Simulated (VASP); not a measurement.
# The band structure of Janus MoSSe monolayer, by element

Janus MoSSe monolayer, a = 3.237 Å in the plane. Computed with r²SCAN in VASP (a plane-wave cutoff of 350 eV and 12 × 12 × 1 k-points). The size of the dots shows how much of each state lies on each element, as shares of the weight projected on atoms.

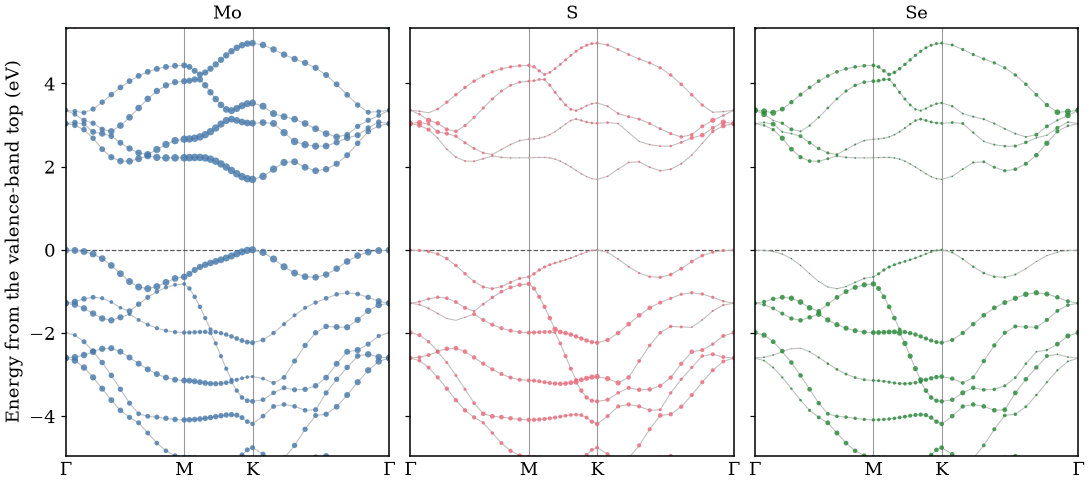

At the valence-band top, at K, 86 % of the weight lies on Mo, 8 % on Se and 6 % on S. At the conduction-band bottom, at K, 93 % of the weight lies on Mo, 4 % on Se and 3 % on S. Both band edges lie at K on this path. The gap is 1.69 eV and direct on this path, to within 0.01 eV. Spin–orbit coupling isn't included.

The run (VASP, SCF and bands, r2SCAN+rVV10, MoSeS, 3 atoms, k-mesh 12×12×1, cutoff 350 eV) took 77 s on 4 MPI ranks of Intel Xeon Platinum 8488C (Sapphire Rapids), shared host.
